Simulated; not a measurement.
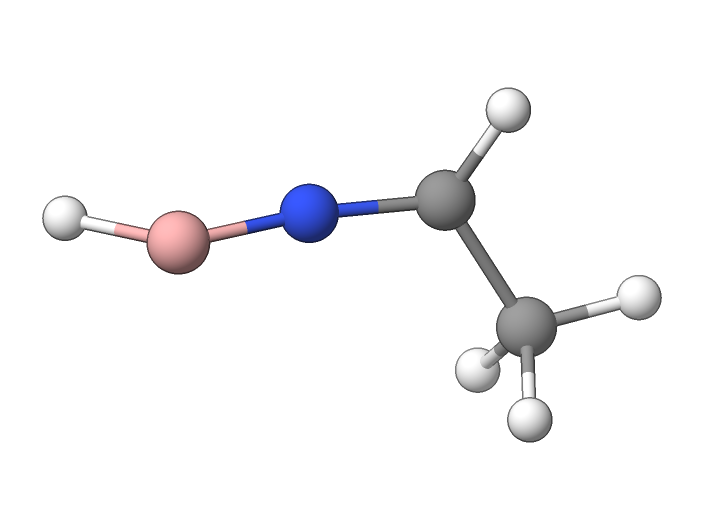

Ball-and-stick drawing of a structure. Every bond is drawn as one stick, whatever its order. Colours: boron pink, nitrogen blue, carbon grey, hydrogen white.

Charge −1, singlet. The computed structure is the end point of a PBE0-D4/def2-TZVPD optimisation. No frequency run is at hand to confirm it as a minimum.

### Which formula does it have?

C₂H₅BN⁻, 9 atoms: 2 carbon, 5 hydrogen, 1 boron and 1 nitrogen.

### Give the symmetry (Schoenflies symbol).

C1.

### Count the bonded pairs by element.

4 C–H, 1 B–N, 1 C–N, 1 B–H, 1 C–C. Sticks follow a distance rule.

### How many sets of symmetry-equivalent atoms are there?

9: 1 B, 1 N, 1 C, 1 C, 1 H, 1 H, 1 H, 1 H, 1 H.

Cost: the PBE0-D4/def2-TZVPD run behind this (9 atoms in its input) needed 41 s of wall time on 2 threads of Intel Xeon Platinum 8259CL. The host was shared, and the program was a development build.
